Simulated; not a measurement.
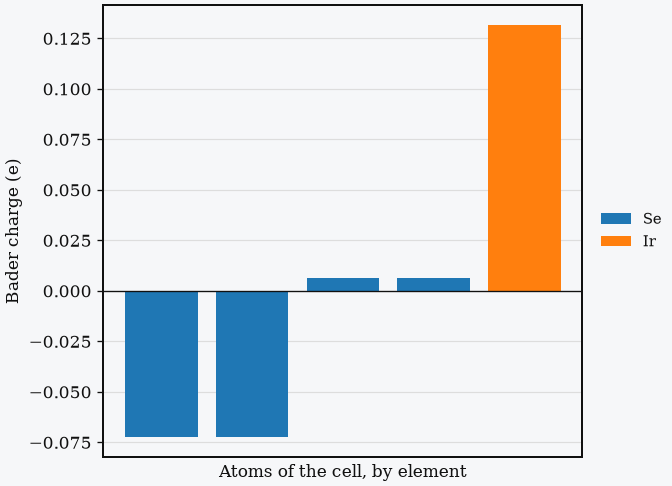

Bader charges of the atoms (positive: electrons lost). System: IrSe₄, space group Cmmm, 5 atoms in the cell. Computed with an electronic-structure code: DFT PBE, scalar-relativistic, plane waves, PAW, no spin polarisation, 8×8×10 k mesh, Gaussian smearing of 0.1 eV.

The Bader charges are Ir +0.13 e and Se from −0.07 to +0.01 e. Electrons move from Ir to Se, 0.1 e a cell.

The structure is an invented one, so it need not be a known or stable phase. Spin-orbit coupling is left out, which matters for Ir.

Timing: the PBE single point behind this (5 atoms in its input) took 2.2 min (wall time) on one thread of Arm Neoverse V2, with a peak memory of 0.96 GiB. The host was shared, so the time is rough. The program was a development build.
